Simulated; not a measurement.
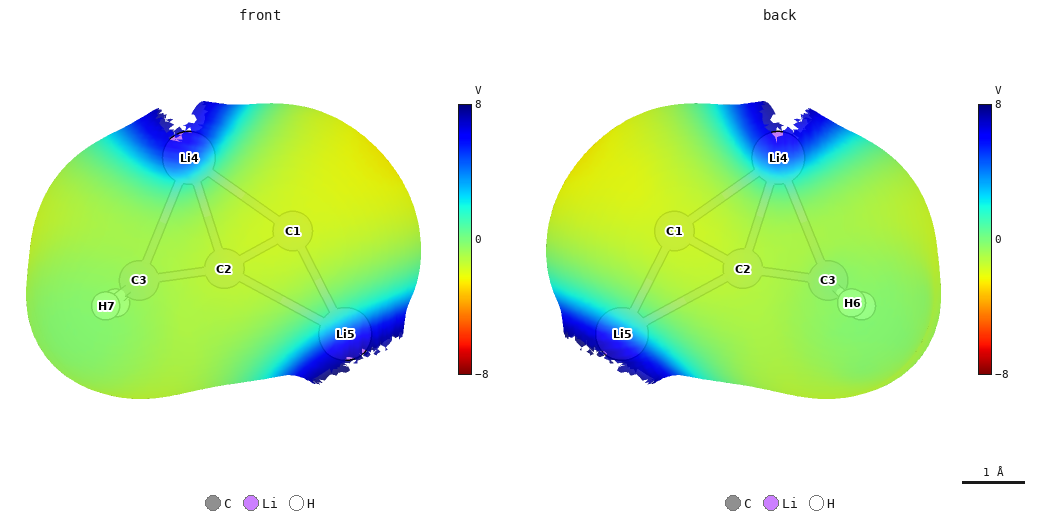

C$_{3}$H$_{2}$Li$_{2}$. The molecular electrostatic potential painted on the density surface at 0.002 e/bohr³, seen from the front and from behind; the colour scale runs from red (negative) to blue (positive).

Geometry: B3LYP-D3(BJ)/def2-SVP.

The calculation used isolated molecule in a Gaussian basis; Kohn-Sham density functional theory, functional PBE0.

| atom | x (Å) | y (Å) | z (Å) |
| --- | --- | --- | --- |
| C | -1.9111 | 1.0360 | 0.9365 |
| C | -1.4096 | 0.0481 | 0.3039 |
| C | -1.0068 | -1.2728 | 0.0308 |
| Li | -1.9792 | -0.7980 | 1.8998 |
| Li | -1.4564 | 2.1319 | -0.5239 |
| H | -1.5615 | -1.8320 | -0.7360 |
| H | 0.0703 | -1.4922 | 0.0265 |

### Describe the electrostatic potential map.

The most negative region (about −2.4 V) lies over C1, the most positive (about +7.4 V) over Li5.

### How polar is the molecule by this calculation?

Its dipole moment is 2.76 D.

Cost: the run behind this (7 atoms in its input) took 3.3 s on one thread of Intel Xeon 6975P-C (Granite Rapids). Launch command: `dft run input.yaml --threads 1 --pin off --max-ram 2610MiB --events-out events.jsonl --progress --plain --runs-dir runs`. The host was shared, and the program was a development build.
